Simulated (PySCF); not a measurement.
```xyz
17

O     1.9358    0.6386    1.6044
C     1.7114   -0.0735    0.6681
C     0.8197    0.2605   -0.5022
C    -0.0873    1.4504   -0.1875
C    -1.2963    1.0126    0.5905
N    -1.6989   -0.1581    0.7907
C    -0.9914   -1.2843    0.2491
C    -0.0328   -0.9483   -0.8967
H     2.1883   -1.0715    0.5810
H     1.5033    0.5083   -1.3258
H     0.4596    2.1875    0.4050
H    -0.4198    1.9410   -1.1064
H    -1.8896    1.8065    1.0315
H    -0.4467   -1.7450    1.0816
H    -1.7483   -2.0032   -0.0793
H     0.5961   -1.8104   -1.1245
H    -0.6103   -0.6991   -1.7894
```

Geometry: GFN2-xTB.

The calculation used PBE0/pcSseg-1, SCF density, gas phase, non-relativistic (PySCF 2.14.0).

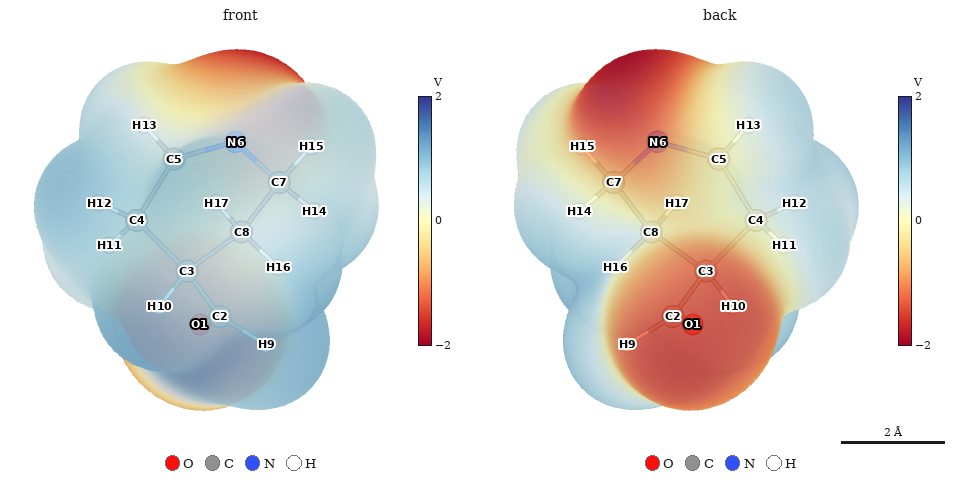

C$_{6}$H$_{9}$NO. The electrostatic potential painted on the density surface at 0.002 e/bohr³, seen from the front and from behind; red is negative and blue positive.

Describe the electrostatic potential map.

Answer. The most negative region (about −1.9 V) lies over N6, the most positive (about +1.2 V) over C2, C3 and H10. N6 is a likely acceptor of a hydrogen bond.

What dipole moment does the calculation give?

Answer. Its dipole moment is 3.41 D.

The PBE0/pcSseg-1 NMR shielding run behind this (17 atoms in its input) needed 56 s of wall time on one thread (processor not recorded).
